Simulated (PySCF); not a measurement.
## Run report: C3H5NO, excited-state calculation

C3H5NO (3-hydroxypropionitrile), computed with TDDFT PBE0/def2-SVPD, vertical, gas phase, core orbitals frozen in the response (PySCF 2.14.0).

The geometry comes from this level: GFN2-xTB.

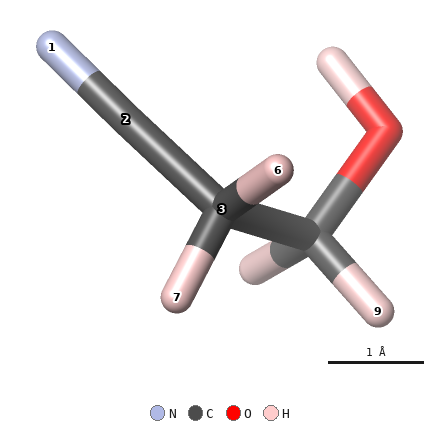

The structure as given in the input (stick view, seen at a tilt; atoms are numbered from 1 in the order of the input).

Input file
```
{"job": {"kind": "uv", "xc": "PBE0", "basis": "def2-SVPD", "nstates": 6, "ntriplets": 2}, "charge": 0, "multiplicity": 1}
N     -1.495091     1.988497     0.599673
C     -1.176302     0.907257     0.408675
C     -0.711083    -0.430895     0.152214
C      0.680577    -0.396681    -0.513432
O      1.680954     0.066849     0.350256
H     -0.647897    -0.971470     1.100662
H     -1.424012    -0.937941    -0.501500
H      0.633649     0.211161    -1.428347
H      0.972019    -1.414256    -0.783774
H      1.496070     0.982134     0.593046
```

The first line tells a small driver script what to run in PySCF; the rest is the geometry in Å.

Hardware: 1 CPU thread, shared host.

Launched with:
```bash
OMP_NUM_THREADS=1 python <driver script> task.json out
```

Output
```
coarse grid: 8512 points
cycle   1  E = -246.6979076233  dE =  5.817e-01  |g| = 6.529e-01  |ddm| = 3.869e+00
cycle   2  E = -246.4892380299  dE =  2.087e-01  |g| = 1.201e+00  |ddm| = 1.941e+00
cycle   3  E = -246.7813517463  dE = -2.921e-01  |g| = 1.719e-01  |ddm| = 1.347e+00
cycle   4  E = -246.7867246292  dE = -5.373e-03  |g| = 7.327e-02  |ddm| = 2.067e-01
cycle   5  E = -246.7878060883  dE = -1.081e-03  |g| = 1.223e-02  |ddm| = 8.205e-02
cycle   6  E = -246.7878410069  dE = -3.492e-05  |g| = 2.709e-03  |ddm| = 1.990e-02
cycle   7  E = -246.7878426186  dE = -1.612e-06  |g| = 4.914e-04  |ddm| = 3.877e-03
final grid: 82688 points
cycle   8  E = -246.8257861594  dE = -2.126e-05  |g| = 8.119e-03  |ddm| = 6.577e-02
cycle   9  E = -246.8257753046  dE =  1.085e-05  |g| = 1.117e-02  |ddm| = 1.876e-02
cycle  10  E = -246.8257997994  dE = -2.449e-05  |g| = 9.810e-04  |ddm| = 1.022e-02
cycle  11  E = -246.8258000062  dE = -2.068e-07  |g| = 1.398e-04  |ddm| = 1.156e-03
cycle  12  E = -246.8258000090  dE = -2.790e-09  |g| = 8.311e-05  |ddm| = 2.525e-04
cycle  13  E = -246.8258000101  dE = -1.111e-09  |g| = 4.696e-05  |ddm| = 1.193e-04
cycle  14  E = -246.8258000106  dE = -4.756e-10  |g| = 6.181e-06  |ddm| = 5.495e-05
```

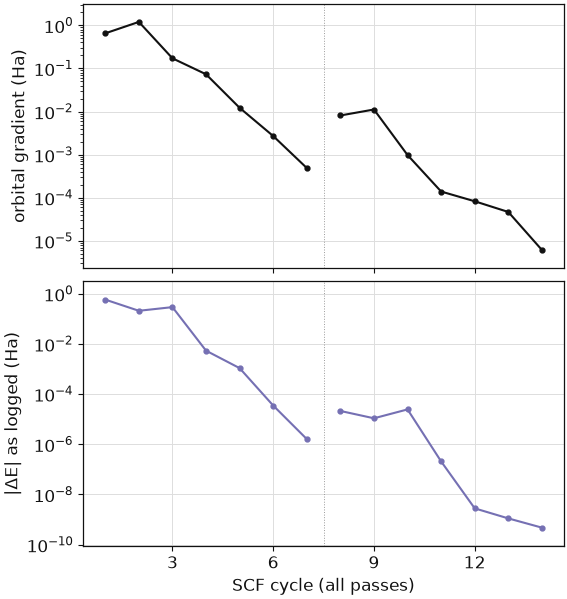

Convergence of the self-consistent field: orbital gradient and size of the energy change against the SCF cycle. The dotted line marks the change from a coarse to the final integration grid. The first 7 cycles use a coarse grid, the final grid takes over at cycle 8, and the field converges after 14 cycles in all.

```
converged SCF energy = -246.8258000106

Static polarisability (au): isotropic 44.767, principal 37.789 42.000 54.511

Singlet excitations
state   eV       nm        f      main configurations
  1   7.3438    168.8   0.00508   H->L 0.91
  2   7.7790    159.4   0.00097   H->L+1 0.39, H-1->L 0.19, H-2->L+1 0.12
  3   8.0270    154.5   0.01145   H->L+1 0.41, H-1->L 0.27, H-1->L+2 0.13
  4   8.0525    154.0   0.01697   H->L+2 0.56, H->L+3 0.13, H-1->L 0.12
  5   8.3387    148.7   0.00774   H-2->L 0.28, H-1->L+1 0.20, H->L+3 0.20
  6   8.4526    146.7   0.01311   H->L+3 0.48, H->L+2 0.17, H-2->L 0.16

Triplet excitations (Tamm-Dancoff, eV): 6.4402 6.9747
```

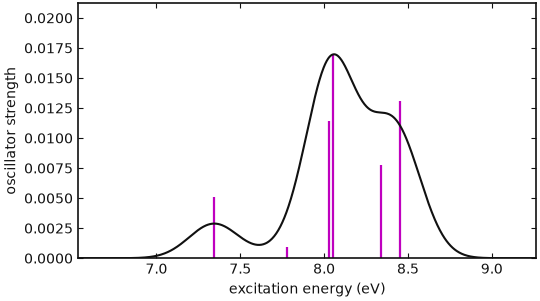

Computed excitations as sticks (degenerate states added up, dark ones marked on the axis), with a Gaussian envelope of 0.35 eV full width at half maximum, scaled to the tallest. Of the 6 states the lowest lies at 7.34 eV (f = 0.005); the strongest line is at 8.05 eV, or 154 nm (f = 0.017).

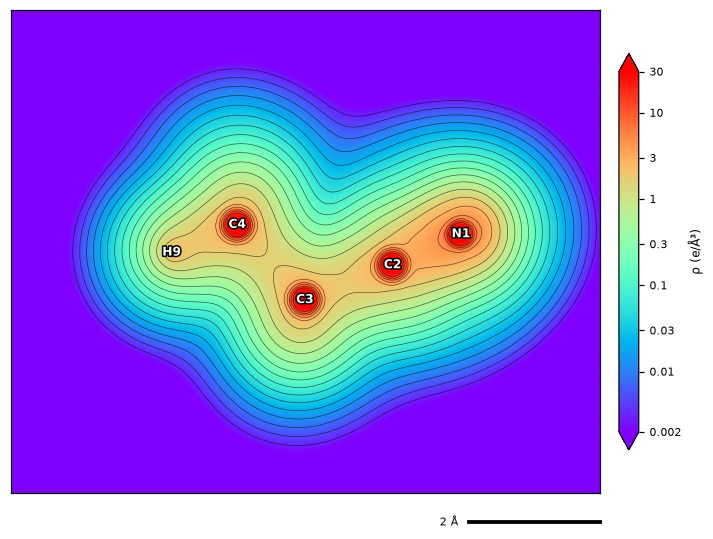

Electron density on the plane of atoms C2, C3 and C4. The section cuts through N, C and H sites.

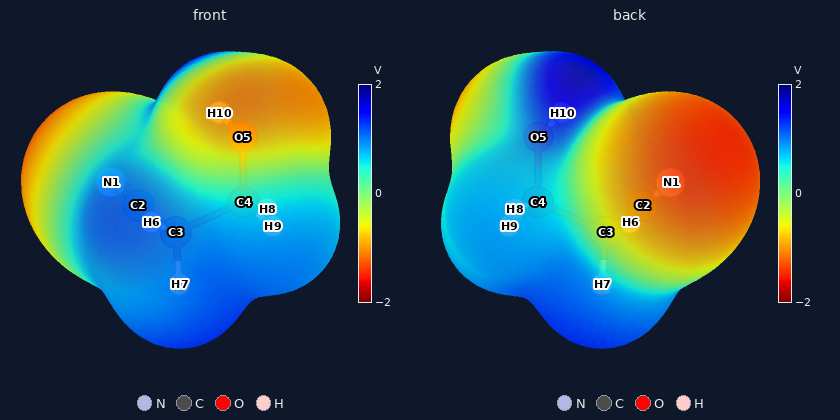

The molecular electrostatic potential painted on the density surface at 0.001 e/bohr³, seen at a tilt and from behind; red is negative and blue positive. Its dipole moment is 3.03 D.

Results in brief

- outcome: converged
- total energy: −246.825800 hartree
- HOMO: −8.61 eV
- LUMO: 0.13 eV
- dipole moment: 3.03 D
- mean polarisability: 44.77 a.u.
- lowest singlet excitation: 7.34 eV
- wall time: 11 s
- peak memory: 0.58 GiB

Hardware used: one thread of Arm Neoverse V2. The machine was shared with other jobs.
